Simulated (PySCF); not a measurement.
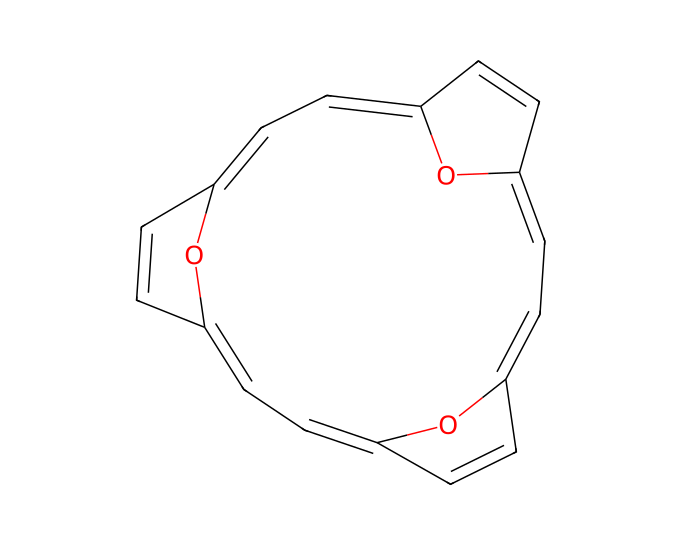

The geometry was computed by an optimisation with GFN2-xTB. No frequency run is at hand to confirm it as a minimum. Method: PBE/6-31G*, gas phase (PySCF 2.14.0). Excitations: vertical, linear response.

Question: Estimate the brightest of the 5 lowest singlets.

Answer: 3.84 eV.

Question: Estimate the HOMO–LUMO gap.

Answer: 2.43 eV.

Question: What is the mean static polarisability?

Answer: 265.7 bohr³.

Question: What is the lowest vertical singlet excitation?

Answer: 2.51 eV.

The TDDFT PBE/6-31G* run behind this (33 atoms in its input) took 38 s on one thread of Intel Xeon 6975P-C, with a peak memory of 0.62 GiB. The host was shared with other jobs, which can slow a run.
